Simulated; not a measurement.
**Single-point calculation of Sn₂₂Cu₂O₄₈ (part 2 of 2)**

The same run, continued: Sn₂₂Cu₂O₄₈ (defect cell, 72 atoms in the cell); DFT, HSE06, PAW, plane waves; cutoff 420 eV, 1×1×1 k-mesh, Fermi–Dirac smearing of 0.01 eV.

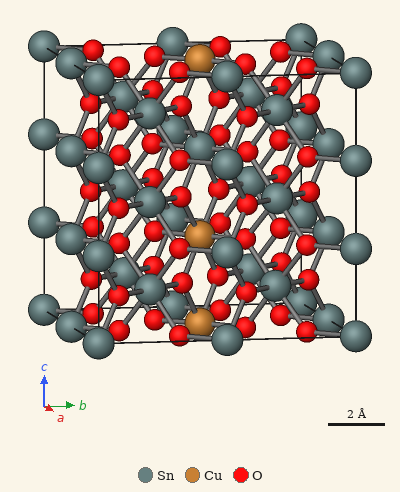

*The structure (ball-and-stick view of the cell of the calculation, seen slightly off an axis).*

### Log, continued
```
SCF iter   1: F=—  HF=-173084.188889 eV  |F-HF|=—  |Δ(HF+E_count)|=         —  Δρ=4.90e-7 (↑4.90e-7 ↓1.24e-7)  dr2=1.59e-9  dr2_m=4.74e-10  M=2.000 μB ∫|m|=5.688 μB  β_m=0.30  ethr=1.06e-11 (applied; sched 8.73e-12)  ⟨swp⟩=20.0  Hψ=2568  notcnv=17
SCF iter   2: F=—  HF=-173084.188889 eV  |F-HF|=—  |Δ(HF+E_count)|=  6.98e-10  Δρ=4.42e-7 (↑4.42e-7 ↓8.34e-8)  dr2=1.21e-9  dr2_m=4.21e-10  M=2.000 μB ∫|m|=5.688 μB  β_m=0.65  ethr=1.01e-11 (applied; sched 1.00e-12)  ⟨swp⟩=12.0  Hψ=1466  notcnv=0
SCF iter   3: F=—  HF=-173084.188889 eV  |F-HF|=—  |Δ(HF+E_count)|=   1.46e-9  Δρ=3.86e-7 (↑3.86e-7 ↓1.41e-7)  dr2=1.21e-9  dr2_m=3.86e-10  M=2.000 μB ∫|m|=5.688 μB  β_m=0.82  ethr=1.04e-11 (applied; sched 1.00e-12)  ⟨swp⟩=14.0  Hψ=1498  notcnv=0
SCF iter   4: F=—  HF=-173084.188889 eV  |F-HF|=—  |Δ(HF+E_count)|=   2.62e-9  Δρ=3.70e-7 (↑3.68e-7 ↓3.70e-7)  dr2=2.92e-9  dr2_m=4.86e-10  M=2.000 μB ∫|m|=5.688 μB  β_m=0.91  ethr=1.05e-11 (applied; sched 1.00e-12)  ⟨swp⟩=15.5  Hψ=1510  notcnv=0
SCF iter   5: F=—  HF=-173084.188889 eV  |F-HF|=—  |Δ(HF+E_count)|=   9.26e-9  Δρ=5.50e-7 (↑3.67e-7 ↓5.50e-7)  dr2=6.78e-9  dr2_m=5.60e-10  M=2.000 μB ∫|m|=5.688 μB  β_m=0.74  ethr=9.85e-12 (applied; sched 1.00e-12)  ⟨swp⟩=16.0  Hψ=1540  notcnv=0
SCF iter   6: F=—  HF=-173084.188889 eV  |F-HF|=—  |Δ(HF+E_count)|=   2.56e-9  Δρ=3.53e-7 (↑2.37e-7 ↓3.53e-7)  dr2=2.29e-9  dr2_m=2.49e-10  M=2.000 μB ∫|m|=5.688 μB  β_m=0.66  ethr=1.06e-11 (applied; sched 1.00e-12)  ⟨swp⟩=15.5  Hψ=1513  notcnv=0
SCF iter   7: F=—  HF=-173084.188889 eV  |F-HF|=—  |Δ(HF+E_count)|=   3.41e-9  Δρ=4.51e-7 (↑1.86e-7 ↓4.51e-7)  dr2=2.60e-9  dr2_m=3.10e-10  M=2.000 μB ∫|m|=5.688 μB  β_m=0.52  ethr=1.07e-11 (applied; sched 1.00e-12)  ⟨swp⟩=15.0  Hψ=1537  notcnv=0
SCF iter   8: F=—  HF=-173084.188889 eV  |F-HF|=—  |Δ(HF+E_count)|=  5.82e-10  Δρ=1.28e-7 (↑1.05e-7 ↓1.28e-7)  dr2=3.13e-10  dr2_m=5.39e-11  M=2.000 μB ∫|m|=5.688 μB  β_m=0.50  ethr=1.07e-11 (applied; sched 1.00e-12)  ⟨swp⟩=15.0  Hψ=1503  notcnv=0
SCF iter   9: F=—  HF=-173084.188889 eV  |F-HF|=—  |Δ(HF+E_count)|=  3.20e-10  Δρ=7.71e-8 (↑6.28e-8 ↓7.71e-8)  dr2=1.08e-10  dr2_m=2.47e-11  M=2.000 μB ∫|m|=5.688 μB  β_m=0.74  ethr=1.08e-11 (applied; sched 1.00e-12)  ⟨swp⟩=14.0  Hψ=1496  notcnv=0
SCF iter  10: F=-173084.188889 eV  HF=-173084.188889 eV  |F-HF|=8.73e-11  |Δ(HF+E_count)|=  2.62e-10  Δρ=5.34e-8 (↑5.17e-8 ↓5.34e-8)  dr2=9.48e-11  dr2_m=6.91e-12  M=2.000 μB ∫|m|=5.688 μB  ethr=1.06e-11 (applied; sched 1.00e-12)  ⟨swp⟩=13.0  Hψ=1485  notcnv=0
SCF 7 converged in 10 iterations: F = -173084.188889 eV  dr2 = 9.48e-11
  Residual-converged pass: ⟨swp⟩=4.0  Hψ=1689  notcnv=0  max |occ|·‖R‖ = 2.4e-7 eV (tolerance 2.7e-7 eV)  dr2=1.03e-10  dr2_m=8.28e-12  dr2_onsite=2.49e-11  max |Δocc| = 0.0e0
hybrid outer 6: dexx = +4.240e-7 eV, tail = 2.93e-9 eV, Δε = 8.55e-6 eV (about 2.99e-6 eV left of the loop's levels), ΔF = 6.08e-5 eV/Å (tail 9.37e-5)
at 16 of the mixer's solves, all of them in the SCFs whose states led to this one, it left a direction of its history that read negative out of its fit and stepped the other way along it
NSCF: frozen V_eff on 1 k-points
this state was not tested for a lower state beside it, because the functional holds exact exchange (a hybrid, or Hartree-Fock), whose exchange loop this test does not read (fock_operator); the stability check (scf.self_checks: high) cannot read this state: a pseudopotential is PAW: the check reads norm-conserving sets alone
hybrid SCF converged: 6 outer / 133 inner (+28 warm-up), last move |dexx| = 4.24e-7 eV, tail = 2.93e-9 eV
Magnetization: 2.0000 μB (318.0000 up, 316.0000 down)
Absolute magnetization: 5.7208 μB (∫|ρ↑−ρ↓|, with the PAW one-centre terms)
Spin contamination: 2.0212 ħ² per cell (⟨S²⟩ above its minimum at these occupations)
Per-site moments (μB) at R_I (Å): [(0.0004505804861534329, 0.8549396823033372), (0.00045053932288700236, 0.8549406443131101), (5.9128860536213516e-5, 0.8573219015605043), (2.6554740312111415e-5, 0.8518653721680891), (2.665335584911647e-5, 0.8519042094480425), (-4.662127863984042e-6, 0.8533542284905107), (2.6706067834656208e-5, 0.8519087121697108), (2.6422583389845718e-5, 0.8518961437966085), (-4.5
Free energy (F): -173084.188889 eV
Harris-Foulkes:  -173084.188889 eV  (|F-HF|=8.73e-11)
Internal energy: -173084.188889 eV  (E = F + TS)
E sigma→0 (E₀):  -173084.188889 eV
Fermi energy:    8.111172 eV
--- Per-component energies (eV) ---
  E_band       = -3948.042047
  E_kinetic    = 13185.941337
  E_local      = -44816.013392  (includes V_loc(G=0)·N_el)
  E_nonlocal   = 2353.022062
  E_hartree    = 22153.510915
  E_xc         = -9523.595557
  E_vxc        = -5395.285475  (∫ρ·V_xc dr)
  E_exx        = -1962.558711  (= α·E_x^exact, valence–valence)
  E_paw        = -102834.469921  (= ΣΔE_a)
  E_vpaw       = -9657.729233  (= ΣTr[D̂ρ^β])
  E_aug_tail   = 0.118413  (compensation charges beyond the density's cutoff)
  E_ewald      = -51644.109035
  E_core_change = 3.965000  (= ΣΔE_core)
  E_smearing   = -0.000000  (= −TS)
  E_closure    = 0.000000  (closes the sum)
  Σ components = -173084.188889   (vs F -173084.188889, Δ=-2.91e-11)
--- Forces (eV/Å), atoms counted from 1 ---
  atom   1  Sn     0.00361060     0.00301416    -0.05093049
  atom   2  Sn    -0.00182909    -0.00029638     0.05211944
  atom   3  Sn    -0.00115650    -0.00011193     0.00015062
  atom   4  Sn    -0.00970095    -0.00828883    -0.16835551
  atom   5  Sn     0.00619924     0.00746146     0.16649515
  atom   6  Sn     0.00182245     0.00216011     0.00002353
  atom   7  Sn    -0.00742139    -0.00592451    -0.16705738
  atom   8  Sn     0.00796375     0.00942551     0.16489804
  atom   9  Sn     0.00095169    -0.00147817    -0.00203589
  atom  10  Sn    -0.00043142    -0.00456351     0.00005479
  atom  11  Sn    -0.34928674    -0.34990753    -0.00004064
  atom  12  Sn    -0.03833414    -0.04155508    -0.07940618
  atom  13  Sn    -0.03993094    -0.03938107     0.07911637
  atom  14  Sn    -1.32163618     1.32290349    -0.00176993
  atom  15  Sn    -0.00178386    -0.00727692     0.31761755
  atom  16  Sn     0.00655043     0.00212317    -0.31809633
  atom  17  Sn     1.33155402    -1.32991025     0.00027792
  atom  18  Sn    -0.00752495    -0.00057958     0.31577691
  atom  19  Sn     0.00097105     0.00503410    -0.31731439
  atom  20  Sn     0.35159138     0.35174204     0.00188719
  atom  21  Sn     0.03596563     0.04003861    -0.08098846
  atom  22  Sn     0.03952328     0.03866106     0.07929006
  atom  23  Cu    -0.01300396    -0.01479513    -2.44799007
  atom  24  Cu     0.01555870     0.01204146     2.44445440
  atom  25  O     -0.08655079    -0.08536027    -0.01599774
  atom  26  O     -0.09300785    -0.09403381     0.01361894
  atom  27  O      0.01796850     0.01972078     0.00012434
  atom  28  O      0.24822078    -0.01433322     0.26989991
  atom  29  O      0.24819688    -0.02270033    -0.27019101
  atom  30  O     -0.00170931     0.03659132     0.00541731
  atom  31  O     -0.01591944     0.25043905     0.27036596
  atom  32  O     -0.02446864     0.25037999    -0.26995523
  atom  33  O      0.03869446     0.00004104     0.00605228
  atom  34  O      0.26105788     0.26108830     0.50950863
  atom  35  O      0.27503904     0.27338708    -0.50636074
  atom  36  O      0.03380974     0.03421205    -0.00229694
  atom  37  O     -0.27222572    -0.27334296     0.50887010
  atom  38  O     -0.26563913    -0.26145288    -0.50794786
  atom  39  O     -0.03381745    -0.03224021     0.00305709
  atom  40  O      0.02175835    -0.24907146     0.27024124
  atom  41  O      0.01450818    -0.24862497    -0.26801132
  atom  42  O     -0.03849052     0.00071154    -0.00445237
  atom  43  O     -0.24925463     0.02442399     0.27109579
  atom  44  O     -0.24815285     0.01612539    -0.26983014
  atom  45  O      0.00156639    -0.03830983    -0.00526005
  atom  46  O      0.09217705     0.09241275    -0.01571874
  atom  47  O      0.08660893     0.08537568     0.01607771
  atom  48  O     -0.01802587    -0.01778234    -0.00082546
  atom  49  O      0.02340975     0.16940424    -0.00290186
  atom  50  O     -0.01682418     0.06773973    -0.07154148
  atom  51  O     -0.02147361     0.07341311     0.07175464
  atom  52  O      0.02056129    -0.02181942     0.00018400
  atom  53  O      0.00947792    -0.01059336    -0.01843419
  atom  54  O      0.01006351    -0.00857308     0.01766732
  atom  55  O      0.83998177    -0.84338475     0.00130502
  atom  56  O      0.16218746    -0.13987997     0.20544301
  atom  57  O      0.14324412    -0.16148160    -0.20357329
  atom  58  O     -0.16939289    -0.02323790     0.00199883
  atom  59  O     -0.07340585     0.02145957    -0.07024330
  atom  60  O     -0.06849539     0.01788859     0.07154845
  atom  61  O      0.16980125     0.02154872    -0.00301176
  atom  62  O      0.06787157    -0.01792266    -0.07008920
  atom  63  O      0.07351835    -0.02212969     0.07242502
  atom  64  O     -0.85229313     0.85138931     0.00014762
  atom  65  O     -0.13686741     0.16378760     0.20263260
  atom  66  O     -0.16028357     0.13929737    -0.20561873
  atom  67  O     -0.02308805     0.02138142    -0.00013692
  atom  68  O     -0.00928540     0.00725268    -0.01857371
  atom  69  O     -0.00809691     0.00993120     0.01901424
  atom  70  O     -0.02326957    -0.17026355     0.00346074
  atom  71  O      0.02271771    -0.07453245    -0.07093905
  atom  72  O      0.01738649    -0.06887739     0.07181755
  max |Σ_I F_I| component: 1.13e-5 eV/Å
--- Band table (eV) ---
  k-point 0 ↑: bands = ["-112.8972", "-112.8965", "-68.7689", "-68.7670", "-68.6728", "-68.6724", "-68.5336", "-68.5328", "-14.9064", "-14.9052", ... 181 levels left out ..., "2.0086", "2.0784", "2.1064", "2.1902", "2.2304", "2.2471", "2.3024", "2.6529", "2.7313", "2.7774", "2.8028", "2.8577", "2.9335", "2.9385", "2.9762", "3.0023", "3.0316", "3.1246", "3.1648", "3.2889", "3.3257", "3.4429", "3.5304", "3.5464", "3.6146", "3.6759", "3.6773", "3.7752", "3.8331",
      "3.8611", "3.9152", "3.9863", "4.0043", "4.0378", "4.0611", "4.0836", "4.2373", "4.2654", "4.2844", "4.3057", "4.3320", "4.4343", "4.4946", "4.5641", "4.5904", "4.5952", "4.6133", "4.6421", "4.6774", "4.7513", "4.8078", "4.8156", "4.9332", "5.0449", "5.1008", "5.1273", "5.2000", "5.2366", "5.3006", "5.3739", "5.4040", "5.4133", "5.4736", "5.5357", "5.5970", "5.7026", "5.7520", "5.8048", "5.8391",
      "5.8807", "5.9087", "5.9343", "5.9910", "6.0371", "6.0746", "6.1007", "6.1176", "6.1404", "6.1709", "6.2018", "6.2283", "6.2857", "6.3107", "6.3473", "6.3847", "6.4038", "6.4129", "6.4249", "6.4525", "6.4712", "6.4889", "6.5116", "6.5127", "6.5151", "6.5604", "6.5828", "6.6330", "6.6534", "6.6802", "6.6819", "6.6977", "6.7225", "6.7534", "6.7591", "6.7709", "6.7927", "6.8055", "6.8186", "6.8348",
      "6.8549", "6.8597", "6.8704", "6.8930", "6.9618", "6.9756", "7.0452", "7.0616", "7.0893", "7.1174", "7.1211", "7.1493", "7.1719", "7.1849", "7.1953", "7.2611", "7.2710", "7.4712", "8.6629", "9.0450", "11.5239", "12.9004", "13.2103", "13.3178", "13.8019", "14.0690", "14.2347", "14.2809", "14.5025", "14.5271", "14.5337", "14.6954", "14.8347", "14.9830", "15.1402", "15.2258", "15.3389", "15.4242", "15.6319", "15.7458",
      "15.9385", "15.9821", "16.2195", "16.3106", "16.5797", "16.6741", "16.8353", "16.8721", "17.0359", "17.4526", "17.5367", "17.6184", "17.7583", "17.8638", "17.9372", "18.0533", "18.0694", "18.0877", "18.1987", "18.2465", "18.3058", "18.3601", "18.3832", "18.5179", "18.5636", "18.6111", "18.7949", "19.0097", "19.0883", "19.2593", "19.5709", "19.6337", "19.7244", "19.8649", "19.8700", "19.9807", "20.0203", "20.1013", "20.1500", "20.2229",
      "20.2955", "20.4075", "20.4454", "20.4510", "20.4918", "20.5745", "20.6041", "20.6661", "20.7823", "20.8100", "20.8759"]
  k-point 0 ↓: bands = ["-110.9653", "-110.9645", "-66.6245", "-66.6226", "-66.5847", "-66.5839", "-66.5576", "-66.5566", "-14.9376", "-14.9067", ... 181 levels left out ..., "2.3636", "2.4796", "2.6148", "2.6487", "2.7446", "2.7684", "2.8089", "2.9157", "2.9421", "3.0140", "3.0181", "3.0661", "3.0708", "3.1161", "3.1900", "3.2096", "3.2557", "3.3520", "3.3725", "3.5170", "3.5305", "3.6188", "3.6315", "3.6449", "3.6960", "3.6971", "3.8038", "3.8406", "3.8639",
      "4.0048", "4.0370", "4.1016", "4.1196", "4.1421", "4.2303", "4.2753", "4.3195", "4.3305", "4.3636", "4.4162", "4.4394", "4.4538", "4.5485", "4.5622", "4.6049", "4.6658", "4.7112", "4.7213", "4.7732", "4.7979", "4.8602", "4.8923", "5.0184", "5.0616", "5.1176", "5.1903", "5.2286", "5.2927", "5.3612", "5.3835", "5.4750", "5.5217", "5.5367", "5.5813", "5.6835", "5.6871", "5.7624", "5.7949", "5.8165",
      "5.8658", "5.9089", "5.9183", "5.9887", "5.9954", "6.0460", "6.1274", "6.1325", "6.1747", "6.1917", "6.2052", "6.2517", "6.3177", "6.3288", "6.3343", "6.3856", "6.4000", "6.4021", "6.4347", "6.4701", "6.4709", "6.5126", "6.5200", "6.5354", "6.5557", "6.5643", "6.6235", "6.6281", "6.6427", "6.7157", "6.7261", "6.7345", "6.7359", "6.7730", "6.7800", "6.7961", "6.8088", "6.8241", "6.8377", "6.8453",
      "6.8852", "6.9189", "6.9256", "6.9540", "6.9723", "7.0100", "7.0189", "7.0694", "7.1107", "7.1467", "7.1790", "7.2716", "7.2755", "7.3308", "7.3545", "7.5594", "9.6381", "10.1898", "10.2135", "10.4066", "11.5263", "12.9157", "13.2377", "13.3300", "13.8571", "14.0937", "14.2686", "14.3010", "14.5300", "14.5435", "14.5606", "14.7114", "14.9056", "14.9961", "15.1649", "15.2416", "15.3541", "15.4665", "15.6877", "15.7664",
      "15.9448", "15.9871", "16.2235", "16.3194", "16.5276", "16.6720", "16.8440", "16.8785", "16.9612", "17.5278", "17.5604", "17.6252", "17.7862", "17.8773", "17.9680", "18.0315", "18.0755", "18.1005", "18.2015", "18.2369", "18.2914", "18.3693", "18.3975", "18.5100", "18.5218", "18.6109", "18.8118", "19.0769", "19.1086", "19.2997", "19.5669", "19.6385", "19.7245", "19.8520", "19.9081", "19.9798", "20.0609", "20.1175", "20.1226", "20.2011",
      "20.3201", "20.4449", "20.4541", "20.4758", "20.5246", "20.5894", "20.6183", "20.6627", "20.7981", "20.8163", "20.8891"]
--- Löwdin populations: 72 sites ---
  site symbol       q [e]    m [muB]
     0     Sn     12.1748     0.0017
     1     Sn     12.1748     0.0017
     2     Sn     12.1726     0.0001
     3     Sn     12.1585     0.0003
     4     Sn     12.1585     0.0003
     5     Sn     12.1606    -0.0008
     6     Sn     12.1585     0.0003
     7     Sn     12.1584     0.0003
     8     Sn     12.1606    -0.0008
     9     Sn     12.1799    -0.0137
    10     Sn     12.1992     0.0025
    11     Sn     12.1674    -0.0009
    12     Sn     12.1678    -0.0009
    13     Sn     12.1707     0.0141
    14     Sn     12.1685    -0.0035
    15     Sn     12.1685    -0.0035
    16     Sn     12.1707     0.0142
    17     Sn     12.1685    -0.0035
    18     Sn     12.1685    -0.0035
    19     Sn     12.1992     0.0025
    20     Sn     12.1679    -0.0009
    21     Sn     12.1674    -0.0009
    22     Cu     17.4128     0.9467
    23     Cu     17.4128     0.9468
    24      O      6.8488     0.0101
    25      O      6.8490     0.0101
    26      O      6.8526    -0.0011
    27      O      6.8426    -0.0040
    28      O      6.8426    -0.0045
    29      O      6.8431     0.0195
    30      O      6.8426    -0.0040
    31      O      6.8426    -0.0046
    32      O      6.8431     0.0194
    33      O      6.8732     0.1059
    34      O      6.8743     0.1075
    35      O      6.8428     0.0002
    36      O      6.8743     0.1076
    37      O      6.8732     0.1058
    38      O      6.8428     0.0002
    39      O      6.8426    -0.0045
    40      O      6.8426    -0.0040
    41      O      6.8431     0.0194
    42      O      6.8426    -0.0046
    43      O      6.8426    -0.0040
    44      O      6.8431     0.0194
    45      O      6.8490     0.0102
    46      O      6.8488     0.0101
    47      O      6.8526    -0.0011
    48      O      6.8510     0.0021
    49      O      6.8472    -0.0001
    50      O      6.8474    -0.0009
    51      O      6.8455    -0.0014
    52      O      6.8456    -0.0002
    53      O      6.8456    -0.0002
    54      O      6.5151    -0.7498
    55      O      6.8288     0.2613
    56      O      6.8288     0.2612
    57      O      6.8510     0.0021
    58      O      6.8474    -0.0009
    59      O      6.8472    -0.0001
    60      O      6.8510     0.0021
    61      O      6.8472    -0.0001
    62      O      6.8474    -0.0009
    63      O      6.5151    -0.7498
    64      O      6.8287     0.2614
    65      O      6.8287     0.2613
    66      O      6.8455    -0.0014
    67      O      6.8456    -0.0002
    68      O      6.8456    -0.0002
    69      O      6.8510     0.0021
    70      O      6.8474    -0.0009
    71      O      6.8472    -0.0001
  spilling = 0.005422 (of n_electrons = 634.000000)
```

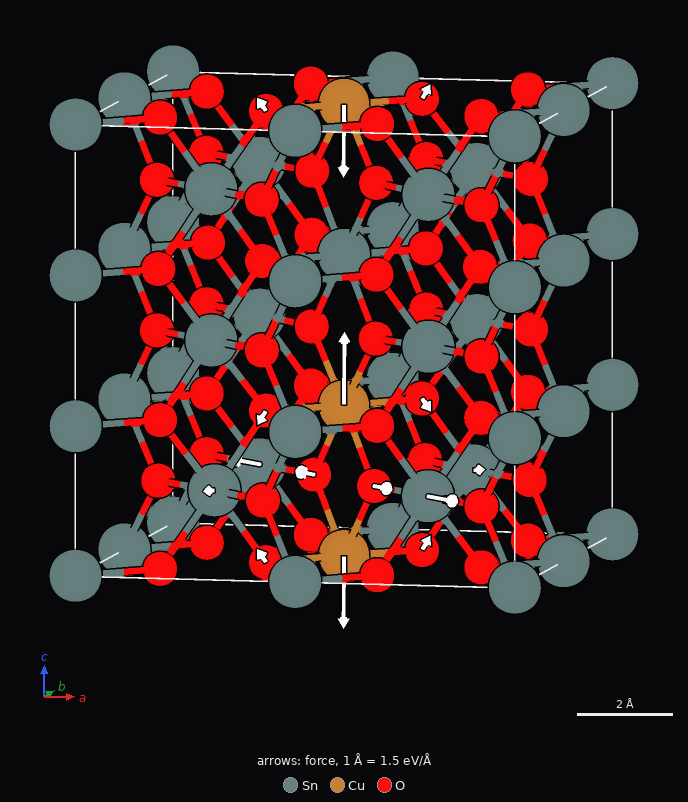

*Forces on the atoms as white arrows (ball-and-stick view of the cell of the calculation, seen slightly off an axis); the smallest are left out.*

The largest act on Cu23 (2.45 eV/Å); Cu24 (2.44 eV/Å); Sn17 (1.88 eV/Å); Sn14 (1.87 eV/Å), among others. Atoms are counted from 1 in the order of the input and aren't labelled in the picture. 

### Summary

```json
{"quantity": "outcome", "value": "converged"}
{"quantity": "electrons treated", "value": "634"}
{"quantity": "free energy", "value": "−173084.1889 eV"}
{"quantity": "Fermi energy", "value": "8.111 eV"}
{"quantity": "net moment of the cell", "value": "2.00 μB"}
{"quantity": "largest force (length of the vector)", "value": "2.448 eV/Å"}
{"quantity": "wall time", "value": "2.5 min (CPU time 4.1 min)"}
{"quantity": "peak memory", "value": "3.3 GiB"}
```

### Notes

Warnings of the run: no lower state was ruled out. The k-point mesh may be coarse for a cell of this size, so the results may not be converged.
